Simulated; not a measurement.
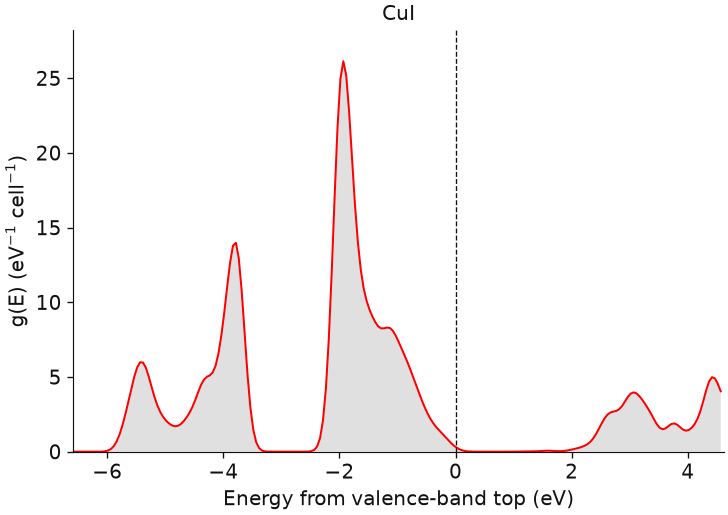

What does this figure show?

Density of states of CuI, space group P6_3mc, 4 atoms in the cell, wurtzite type, epitaxial (xy) strain −0.3%. Method: DFT, PBE, plane waves, PAW, no spin polarisation, 12×12×4 k mesh, 420 eV cutoff. Energies are counted from the top of the valence band. The curve is built from the levels of the k mesh with Gaussians 0.3 eV wide, which also blur the band edges.

There is a gap; over the k points computed it is 1.21 eV (direct among those points). The upper group of valence states starts about 2.1 eV under the valence-band top, with a gap beneath it; it holds about 20 electrons a cell. Within the window shown, the tallest peak of the filled states lies 1.9 eV under the valence-band top, at about 26 states per eV and cell.

Spin-orbit coupling is left out, which matters for I.

The PBE single point behind this (4 atoms in its input) took 14 s on 4 threads (processor not recorded). The program was a development build.
